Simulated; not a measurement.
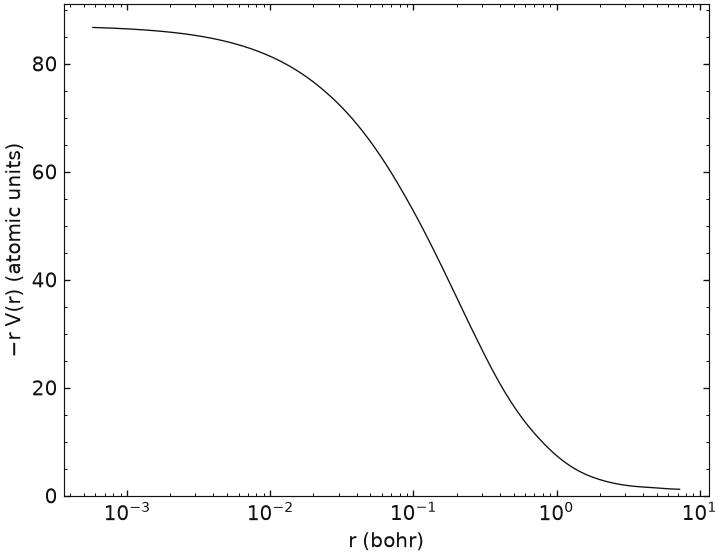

The Fr⁺ ion in the configuration [Rn]. Computed with the in-house radial solver: scalar-relativistic Kohn-Sham, BLYP, spin-unpolarised, spherical densities, point nucleus.

The plot shows the screened charge −r V(r) of the Kohn-Sham potential.

Q: What does the plot show?

Answer: Close to the nucleus it reaches 86.7, near the nuclear charge 87. It falls through 44, midway between the nuclear and the ionic charge, at r = 0.15 bohr, and stands at 1.19 at the end of the plot (r = 7.2 bohr); the net charge is +1. The exact potential would level off one unit above the net charge.

Cost: the run behind this took 0.16 s (wall time) on one thread of AMD EPYC 7R43. The host was shared with other jobs, which can slow a run.
